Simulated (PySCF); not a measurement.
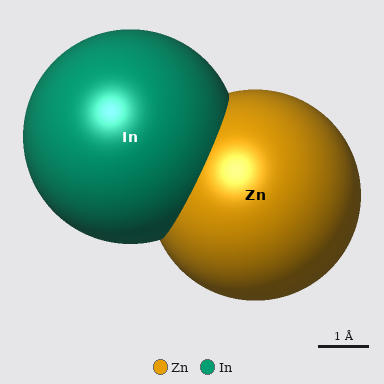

A diatomic species, drawn at its PBE/3-21G bond length. State: charge +1, singlet. Program: PySCF 2.14.0; non-relativistic.

Give the equilibrium distance, the harmonic wavenumber and the dissociation energy to ground-configuration atoms with M06-L/3-21G; PBE/3-21G.

The species is InZn(+).

```json
{"level": "M06-L/3-21G", "r_e (Å)": "2.886", "ω_e (cm⁻¹)": "110", "D_e (eV)": "1.34"}
{"level": "PBE/3-21G", "r_e (Å)": "2.827", "ω_e (cm⁻¹)": "115", "D_e (eV)": "1.15"}
```
